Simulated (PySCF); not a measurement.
```yaml
atoms:
  - { symbol: C, position_ang: [2.3243, -0.9200, -0.0821] }
  - { symbol: N, position_ang: [1.2642, -1.1216, -0.5334] }
  - { symbol: Ga, position_ang: [-0.3776, 0.0771, -0.7765] }
  - { symbol: C, position_ang: [0.7857, 1.5775, 0.1006] }
  - { symbol: N, position_ang: [1.9439, 1.5320, 0.5432] }
  - { symbol: N, position_ang: [-1.5158, -1.1354, 0.3355] }
  - { symbol: C, position_ang: [-2.4398, -0.2156, 0.3854] }
  - { symbol: O, position_ang: [-2.1987, 0.9012, -0.1276] }
  - { symbol: H, position_ang: [3.3117, -1.2353, 0.1599] }
  - { symbol: H, position_ang: [-0.6460, -0.1441, -2.2674] }
  - { symbol: H, position_ang: [0.2824, 2.5401, 0.1918] }
  - { symbol: H, position_ang: [2.3979, 0.5725, 0.4380] }
  - { symbol: H, position_ang: [-1.7223, -2.0404, 0.7394] }
  - { symbol: H, position_ang: [-3.4105, -0.3884, 0.8708] }
```

Geometry: GFN2-xTB.

All numbers below come from PySCF 2.14.0, wB97X-D/def2-SVPD, SCF density, gas phase.

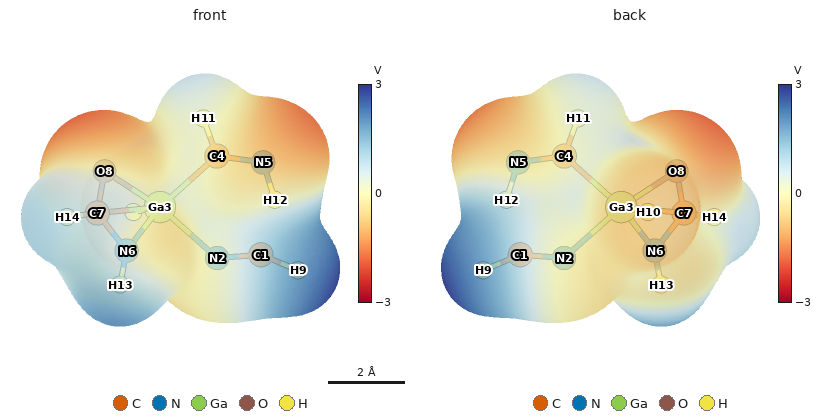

C3H6GaN3O. The electrostatic potential painted on the density surface at 0.002 e/bohr³, seen from the front and from behind; red is negative and blue positive.

Question: Where is the surface potential most negative and most positive?

Answer: The most negative region (about −1.7 V) lies over O8, the most positive (about +2.8 V) over H9. O8 is a likely acceptor of a hydrogen bond.

Question: How polar is the molecule by this calculation?

Answer: Its dipole moment is 4.49 D.

Time and hardware: the TDDFT wB97X-D/def2-SVPD run behind this (14 atoms in its input) needed 2.1 min on one thread of Arm Neoverse N1, with a peak memory of 0.98 GiB. The host was shared with other jobs.
